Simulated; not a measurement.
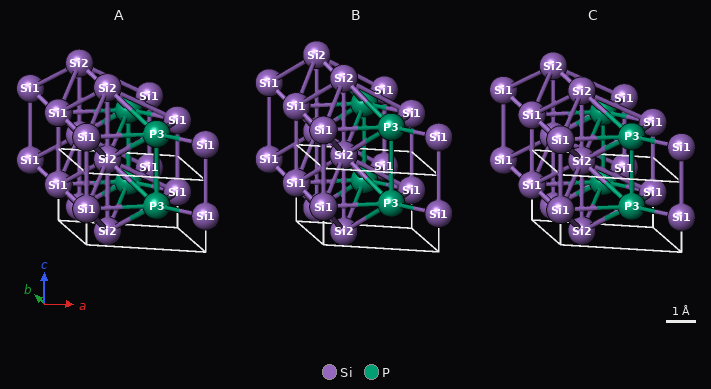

3 geometries from one relaxation of a crystal of Si₂P (a generated structure, set up in P-6m2), in shuffled order. The picture is a ball-and-stick view of the cell of the calculation, repeated 1 × 2 × 2 with one cell outlined, seen slightly off an axis.

These are results of DFT PBE, scalar-relativistic, plane waves, PAW, not measurements. Settings: plane-wave cutoff 420 eV; k-point mesh 12 × 12 × 16; occupations gaussian; smearing width 0.1 eV; no spin polarisation; cell and atoms relaxed; force threshold 0.01 eV/Å; at most 80 steps.

> Order the frames from highest to lowest energy.

B, A, C. They are steps 0, 2, 11, at +34.3 meV per atom, +6.4 meV per atom relative to the last. Over 8 accepted moves (11 points after the start) the energy falls by 34.3 meV per atom. All forces vanish by symmetry, so only the cell relaxes. The pressure goes from 0.33 to 0.00 GPa. The line search rejected the trial step at point 3 of the run, counted from 0. The SCF was repeated twice at an unchanged geometry on a basis and grid sized afresh for the cell, which shifted the energy by 0.3 meV per atom at most. No atom moves by more than 0.005 Å relative to the cell. Cell: a = b 4.261 → 4.472 Å (+4.9 %), c 2.762 → 2.528 Å (−8.5 %). Volume +0.8 %. Near-neighbour distances that change, for instance: Si1–Si1 2.762 → 2.528 Å, P3–P3 2.762 → 2.528 Å, Si1–P3 2.460 → 2.582 Å, Si2–P3 2.821 → 2.875 Å. The space group stays P-6m2 (No. 187). Cost: 2.8 min on 1 thread of AMD EPYC 7R43 64-Core Processor (Zen 3), with other jobs on the host, peak memory 0.47 GiB.
